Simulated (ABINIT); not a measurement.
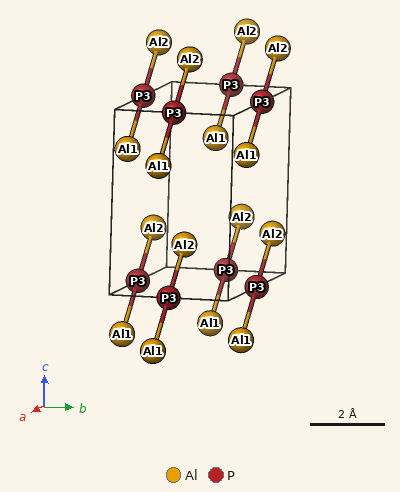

The structure as given in the input (ball-and-stick view of the cell 2 times as large as that of the calculation, set on its symmetry axes, seen slightly off an axis; atoms are numbered from 1 in the order of the input). An atom can appear more than once, as a periodic image. Near neighbours in the periodic cell (some may lie outside the picture): Al has 1 P at 1.87 Å; P has 2 Al at 1.87 Å.

Run report: Al2P, phonon calculation (part 1 of 2)

Al2P (C2/m, 3 atoms in the cell), computed with Kohn-Sham DFT of a periodic cell, PBEsol, JTH PAW PBE v2.0, no spin polarisation (ABINIT 10.8.3).

The structure was made by swapping elements on the sites of another compound; it need not be a known phase.

What the program printed:
```
.Version 10.8.3 of ABINIT
 DATASET    1 : space group C2/m (# 12); Bravais mC (1-face-center monocl.)
================================================================================
 Values of the parameters that define the memory need for DATASET  1.
     intxc =       0    ionmov =       0      iscf =      17    lmnmax =       8
     lnmax =       4     mgfft =      36  mpssoang =       2    mqgrid =    3001
     natom =       3  nloc_mem =       2    nspden =       1   nspinor =       1
    nsppol =       1      nsym =       4    n1xccc =       1    ntypat =       2
    occopt =       3   xclevel =       2
       mpw =         824          nfft =       20736          nkpt =          78
 PAW method is used; the additional fine FFT grid is defined by:
   mgfftf=        48    nfftf =     43200
================================================================================
================================================================================

 DATASET    2 : space group C2/m (# 12); Bravais mC (1-face-center monocl.)
================================================================================
 Values of the parameters that define the memory need for DATASET  2 (RF).
     intxc =       0      iscf =       7    lmnmax =       8     lnmax =       4
     mgfft =      36  mpssoang =       2    mqgrid =    3001     natom =       3
  nloc_mem =       2    nspden =       1   nspinor =       1    nsppol =       1
      nsym =       4    n1xccc =       1    ntypat =       2    occopt =       3
   xclevel =       2
      nfft =       20736          nkpt =         132
================================================================================
================================================================================

--------------------------------------------------------------------------------
------------- Echo of variables that govern the present computation ------------
--------------------------------------------------------------------------------
 -outvars: echo values of preprocessed input variables --------
            acell      1.0000000000E+00  1.0000000000E+00  1.0000000000E+00 Bohr
              amu      2.69815390E+01  3.09737620E+01
          chkprim           0
      chksymtnons           0
             ecut      1.50000000E+01 Hartree
           getwfk1          0
           getwfk2          1
             iscf1         17
             iscf2          7
                       outvar_i_n : Printing only first  50 k-points.
              ixc     -116133
           jdtset        1    2
                       outvar_i_n : Printing only first  50 k-points.
           kptopt1          1
           kptopt2          2
         kptrlatt        8    0    0      0    8    0      0    0    4
          kptrlen      3.81126542E+01
            natom           3
            nband1         14
            nband2         14
           nbdbuf1          4
           nbdbuf2          2
           ndtset           2
            ngfft          24      24      36
          ngfftdg          30      30      48
             nkpt1         78
             nkpt2        132
            nline1          6
            nline2          4
             nqpt1          0
             nqpt2          1
            nstep          80
             nsym           4
           ntypat           2
                       prtocc : prtvol=0, do not print more k-points.
                       prtocc : prtvol=0, do not print more k-points.
           occopt           3
        optdriver1          0
        optdriver2          1
        pawecutdg      3.00000000E+01 Hartree
         pawxcdev           0
           prtden           0
        prtebands           0
           prteig           0
            prtwf1          1
            prtwf2          0
           rfphon1          0
           rfphon2          1
            rprim      4.7640790799E+00 -3.2045374688E+00  0.0000000000E+00
                       4.7640790799E+00  3.2045374688E+00  0.0000000000E+00
                      -9.1322908480E-01  0.0000000000E+00  9.4842982400E+00
          spgroup          12
           tolsym      1.00000000E-06
           tolvrs1     1.00000000E-11
           tolvrs2     1.00000000E-08
           tolwfr1     1.00000000E-14
           tolwfr2     0.00000000E+00
           tsmear      1.83746611E-03 Hartree
            typat      1  1  2
           useylm           1
                       outvars : Printing only first  50 k-points.
           xangst      3.4191181027E+00  0.0000000000E+00  3.7641558650E+00
                       1.1397060342E+00  0.0000000000E+00  1.2547186217E+00
                       2.5210420783E+00  0.0000000000E+00  0.0000000000E+00
            xcart      6.4611968063E+00  0.0000000000E+00  7.1132236800E+00
                       2.1537322688E+00  0.0000000000E+00  2.3710745600E+00
                       4.7640790799E+00  0.0000000000E+00  0.0000000000E+00
             xred      7.5000000000E-01  7.5000000000E-01  7.5000000000E-01
                       2.5000000000E-01  2.5000000000E-01  2.5000000000E-01
                       5.0000000000E-01  5.0000000000E-01  0.0000000000E+00
            znucl       13.00000   15.00000

================================================================================

 chkinp: Checking input parameters for consistency, jdtset=   1.

 chkinp: Checking input parameters for consistency, jdtset=   2.

================================================================================
== DATASET  1 ==================================================================

--- !DatasetInfo
iteration_state: {dtset: 1, }
dimensions: {natom: 3, nkpt: 78, mband: 14, nsppol: 1, nspinor: 1, nspden: 1, mpw: 824, }
cutoff_energies: {ecut:  15.0, pawecutdg:  30.0, }
electrons: {nelect:   1.10000000E+01, charge:   0.00000000E+00, occopt:   3.00000000E+00, tsmear:   1.83746611E-03, }
meta: {optdriver: 0, ionmov: 0, optcell: 0, iscf: 17, paral_kgb: 0, }
...

 Real(R)+Recip(G) space primitive vectors, cartesian coordinates (Bohr,Bohr^-1):
 R(1)=  4.7640791 -3.2045375  0.0000000  G(1)=  0.1049521 -0.1560288  0.0101057
 R(2)=  4.7640791  3.2045375  0.0000000  G(2)=  0.1049521  0.1560288  0.0101057
 R(3)= -0.9132291  0.0000000  9.4842982  G(3)=  0.0000000  0.0000000  0.1054374
 Unit cell volume ucvol=  2.8958730E+02 bohr^3
 Angles (23,13,12)=  9.45614308E+01  9.45614308E+01  6.78531621E+01 degrees

 Coarse grid specifications (used for wave-functions):

 getcut: wavevector=  0.0000  0.0000  0.0000  ngfft=  24  24  36
         ecut(hartree)=     15.000   => boxcut(ratio)=   2.16737

 Fine grid specifications (used for densities):

 getcut: wavevector=  0.0000  0.0000  0.0000  ngfft=  30  30  48
         ecut(hartree)=     30.000   => boxcut(ratio)=   2.04334

--- Pseudopotential description ------------------------------------------------
- pspini: atom type   1  psp file is ./Al.GGA_PBE-JTH.xml
 Pseudopotential format is: paw10
 basis_size (lnmax)=  4 (lmn_size=  8), orbitals=   0   0   1   1
 Spheres core radius: rc_sph= 1.90363307
 Shapefunction is SIN type: shapef(r)=[sin(pi*r/rshp)/(pi*r/rshp)]**2
 Radius for shape functions =  1.60786206
 Compensation charge density is not taken into account in XC energy/potential

- pspini: atom type   2  psp file is ./P.GGA_PBE-JTH.xml
 Pseudopotential format is: paw10
 basis_size (lnmax)=  4 (lmn_size=  8), orbitals=   0   0   1   1
 Spheres core radius: rc_sph= 1.60765221
 Shapefunction is SIN type: shapef(r)=[sin(pi*r/rshp)/(pi*r/rshp)]**2
 Radius for shape functions =  1.60765221
 Compensation charge density is not taken into account in XC energy/potential

  -7.54604218E+01                                ecore*ucvol(ha*bohr**3)
--------------------------------------------------------------------------------

================================================================================

--- !BeginCycle
iteration_state: {dtset: 1, }
solver: {iscf: 17, nstep: 80, nline: 6, wfoptalg: 10, }
tolerances: {tolwfr: 1.00E-14, tolvrs: 1.00E-11, }
...

     iter   Etot(hartree)      deltaE(h)  residm     nres2
 ETOT  1  -10.625332006007    -1.063E+01 3.434E-01 2.873E+00
 ETOT  2  -10.707104142639    -8.177E-02 2.755E-05 4.680E-01
 ETOT  3  -10.702259121045     4.845E-03 3.887E-04 2.174E-02
 ETOT  4  -10.702252544970     6.576E-06 5.312E-06 8.037E-03
 ETOT  5  -10.702211097830     4.145E-05 2.187E-06 2.404E-04
 ETOT  6  -10.702211270321    -1.725E-07 8.815E-09 8.665E-05
 ETOT  7  -10.702210743150     5.272E-07 8.278E-09 8.023E-06
 ETOT  8  -10.702210685634     5.752E-08 2.488E-09 6.529E-08
 ETOT  9  -10.702210686610    -9.756E-10 6.653E-12 2.400E-09
 ETOT 10  -10.702210686605     4.166E-12 3.311E-13 2.601E-10
 ETOT 11  -10.702210686605     3.464E-13 9.973E-15 8.898E-12

 At SCF step   11  max residual=  9.97E-15 < tolwfr=  1.00E-14 AND nres2   =  8.90E-12 < tolvrs=  1.00E-11 =>converged.

 Cartesian components of stress tensor (hartree/bohr^3)
  sigma(1 1)= -3.42747218E-03  sigma(3 2)=  0.00000000E+00
  sigma(2 2)= -5.30940595E-04  sigma(3 1)=  2.27569728E-03
  sigma(3 3)= -2.27814807E-03  sigma(2 1)=  0.00000000E+00

--- !ResultsGS
iteration_state: {dtset: 1, }
comment   : Summary of ground state results
lattice_vectors:
- [  4.7640791,  -3.2045375,   0.0000000, ]
- [  4.7640791,   3.2045375,   0.0000000, ]
- [ -0.9132291,   0.0000000,   9.4842982, ]
lattice_lengths: [   5.74156,    5.74156,    9.52816, ]
lattice_angles: [ 94.561,  94.561,  67.853, ] # degrees, (23, 13, 12)
lattice_volume:   2.8958730E+02
convergence: {deltae:  3.464E-13, res2:  8.898E-12, residm:  9.973E-15, diffor: null, }
etotal    :  -1.07022107E+01
entropy   :   0.00000000E+00
fermie    :   3.89350554E-01
cartesian_stress_tensor: # hartree/bohr^3
- [ -3.42747218E-03,   0.00000000E+00,   2.27569728E-03, ]
- [  0.00000000E+00,  -5.30940595E-04,   0.00000000E+00, ]
- [  2.27569728E-03,   0.00000000E+00,  -2.27814807E-03, ]
pressure_GPa:   6.1162E+01
xred      :
- [  7.5000E-01,   7.5000E-01,   7.5000E-01, Al]
- [  2.5000E-01,   2.5000E-01,   2.5000E-01, Al]
- [  5.0000E-01,   5.0000E-01,   0.0000E+00,  P]
cartesian_forces: # hartree/bohr
- [  1.40616744E-01,   2.01734271E-18,  -1.67634456E-01, ]
- [ -1.40616744E-01,  -2.01734271E-18,   1.67634456E-01, ]
- [ -0.00000000E+00,  -0.00000000E+00,  -0.00000000E+00, ]
force_length_stats: {min:   0.00000000E+00, max:   2.18802147E-01, mean:   1.45868098E-01, }
...

 Integrated electronic density in atomic spheres:
 ------------------------------------------------
 Atom  Sphere_radius  Integrated_density
    1        1.90363          0.94002105
    2        1.90363          0.94002105
    3        1.60765          1.83774132

================================================================================

 ----iterations are completed or convergence reached----

 Mean square residual over all n,k,spin=   59.378E-16; max=  99.734E-16
 reduced coordinates (array xred) for    3 atoms
       0.750000000000      0.750000000000      0.750000000000
       0.250000000000      0.250000000000      0.250000000000
       0.500000000000      0.500000000000      0.000000000000
 rms dE/dt=  9.2498E-01; max dE/dt=  1.7183E+00; dE/dt below (all hartree)
    1      -0.669909290744     -0.669909290744      1.718310476637
    2       0.669909290744      0.669909290744     -1.718310476637
    3       0.000000000000      0.000000000000      0.000000000000

 cartesian coordinates (angstrom) at end:
    1      3.41911810270718     0.00000000000000     3.76415586495793
    2      1.13970603423573     0.00000000000000     1.25471862165264
    3      2.52104207831251     0.00000000000000     0.00000000000000

 cartesian forces (hartree/bohr) at end:
    1      0.14061674449743     0.00000000000000    -0.16763445597345
    2     -0.14061674449743    -0.00000000000000     0.16763445597345
    3     -0.00000000000000    -0.00000000000000    -0.00000000000000
 frms,max,avg= 1.0314432E-01 1.6763446E-01   0.000E+00  0.000E+00  0.000E+00 h/b

 cartesian forces (eV/Angstrom) at end:
    1      7.23080372875163     0.00000000000000    -8.62011031226971
    2     -7.23080372875163    -0.00000000000000     8.62011031226971
    3     -0.00000000000000    -0.00000000000000    -0.00000000000000
 frms,max,avg= 5.3038943E+00 8.6201103E+00   0.000E+00  0.000E+00  0.000E+00 e/A
 length scales=  1.000000000000  1.000000000000  1.000000000000 bohr
              =  0.529177210544  0.529177210544  0.529177210544 angstroms
 Fermi (or HOMO) energy (hartree) =   0.38935   Average Vxc (hartree)=  -0.38760
 Eigenvalues (hartree) for nkpt=  78  k points:
 kpt#   1, nband= 14, wtk=  0.00391, kpt=  0.0000  0.0000  0.0000 (reduced coord)
  -0.19213    0.08421    0.15854    0.36094    0.36600    0.48109    0.51277    0.62144
   0.62985    0.64796    0.71685    0.73688    0.74032    0.76004
      occupation numbers for kpt#   1
   2.00000    2.00000    2.00000    2.00000    1.99999    0.00000    0.00000    0.00000
   0.00000    0.00000    0.00000    0.00000    0.00000    0.00000
 prteigrs : prtvol=0 or 1, do not print more k-points.

--- !EnergyTerms
iteration_state     : {dtset: 1, }
comment             : Components of total free energy in Hartree
kinetic             :  4.89308726268878E+00
hartree             :  1.64760357656600E+00
xc                  : -4.66368991415015E+00
Ewald energy        : -1.14869156849639E+01
psp_core            : -2.60579181111588E-01
local_psp           : -4.30049976870584E+00
PAW spherical_terms :  3.46895344212141E+00
internal            : -1.07020402675553E+01
'-kT*entropy'       : -1.71117129222241E-04
total_energy        : -1.07022113846845E+01
total_energy_eV     : -2.91222007674785E+02
...

--- !EnergyTermsDC
iteration_state     : {dtset: 1, }
comment             : '"Double-counting" decomposition of free energy'
band_energy         :  1.74847078179330E+00
Ewald energy        : -1.14869156849639E+01
psp_core            : -2.60579181111588E-01
xc_dc               : -1.34013957813426E+00
PAW spherical_terms :  6.37124092940530E-01
internal            : -1.07020395694759E+01
'-kT*entropy'       : -1.71117129222241E-04
total_energy_dc     : -1.07022106866051E+01
total_energy_dc_eV  : -2.91221988679078E+02
...

--- !EnergyTermsWithPAWCore
iteration_state     : {dtset: 1, }
comment             : 'Components of total free energy, including PAW core contributions'
Total energy        : -8.26053173254810E+02
Total energy DC     : -8.26053172556730E+02
Total energy (eV)   : -2.24780519571549E+04
Total energy DC (eV): -2.24780519381592E+04
...

 Cartesian components of stress tensor (hartree/bohr^3)
  sigma(1 1)= -3.42747218E-03  sigma(3 2)=  0.00000000E+00
  sigma(2 2)= -5.30940595E-04  sigma(3 1)=  2.27569728E-03
  sigma(3 3)= -2.27814807E-03  sigma(2 1)=  0.00000000E+00

-Cartesian components of stress tensor (GPa)         [Pressure=  6.1162E+01 GPa]
- sigma(1 1)= -1.00839713E+02  sigma(3 2)=  0.00000000E+00
- sigma(2 2)= -1.56208116E+01  sigma(3 1)=  6.69533257E+01
- sigma(3 3)= -6.70254302E+01  sigma(2 1)=  0.00000000E+00

================================================================================
== DATASET  2 ==================================================================
```

The PBEsol phonon run behind this took 3.4 min (wall time) on one thread of Arm Neoverse V1. The host was shared with other jobs, which can slow a run.
